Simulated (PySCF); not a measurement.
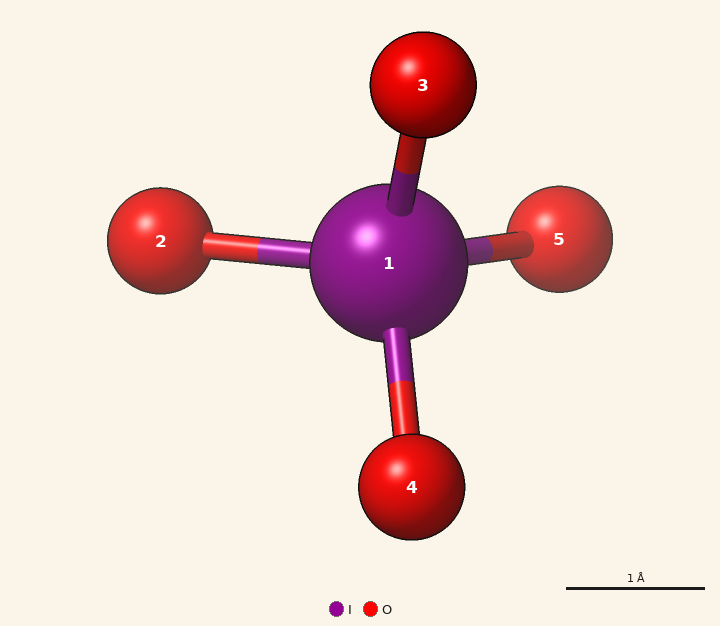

Orthographic view. Depth is shown by fading: the farther an atom, the more it takes the colour of the background. State: charge −1, singlet. The geometry was computed by an optimisation with PBE0/def2-SVPD with core potentials.

Give the geometry as a Z-matrix, atoms in numerical order, with these reference atoms: 2 to 1; 3 to 1, 2; 4 to 1, 2, 3; 5 to 1, 4, 3.

```
I  
O    1   1.821
O    1   1.821   2   109.5
O    1   1.821   2   109.5   3   120.0
O    1   1.821   4   109.5   3   120.0
```

The calculation behind this (5 atoms in its input) took 17 s of wall time on 4 threads (processor not recorded).
